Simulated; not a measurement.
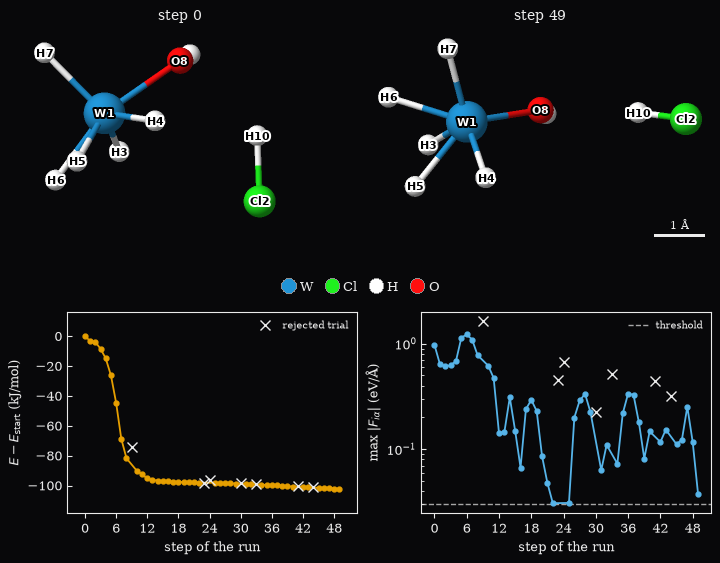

First and last geometry of a relaxation of WH7OCl, with the history of the run. A ball-and-stick model, seen at a tilt.

The run was meant to prepare an end point of a later path (reaction) calculation, from a guessed geometry; whether the relaxed structure still is that end point isn't judged here.

Theory: RHF/def2-SVP. (no spin polarisation; force threshold 0.03 eV/Å; at most 50 steps)

Did the run converge, and what did it change?

Answer. The relaxation stopped without meeting its thresholds, so the last structure isn't shown to be converged. It used up its limit of 50 steps. The Cl atom moves most after the best rigid fit: 2.26 Å. Largest moves by element: Cl 2.26 Å, H 1.77 Å, O 1.10 Å, W 0.20 Å. Near-neighbour distances that change, for instance: Cl–W 3.593 → 4.444 Å, O–W 1.950 → 1.897 Å, Cl–H 1.323 → 1.277 Å, H–W 1.659 → 1.700 Å. Bond angles that change, for instance: H–W–H 116.8° → 62.3°, H–W–H 98.9° → 65.6°, H–W–O 79.2° → 110.2°. The energy falls by 102.3 kJ/mol in 42 accepted moves (49 points after the start). Largest force component: 0.97 eV/Å at the start, 0.037 eV/Å at the end. The line search rejected the trial steps at points 9, 23, 24, 30, 33, 41, 44 of the run, counted from 0.

Limits of the set-up: the start holds two separate molecules, 2.2 Å apart at their closest, whose relative position is a soft coordinate and is computed without a dispersion correction; Hartree-Fock leaves out electron correlation.

Run time: the run behind this (10 atoms in its input) lasted 2 min of wall time on one thread of Arm Neoverse V1, with a peak memory of 0.19 GiB. Command: `dft run input.yaml --threads 1 --pin off --max-ram 2048MiB --backend cpu --events-out ev --progress --plain --runs-dir out`. The host was shared with other jobs. The program was a development build.
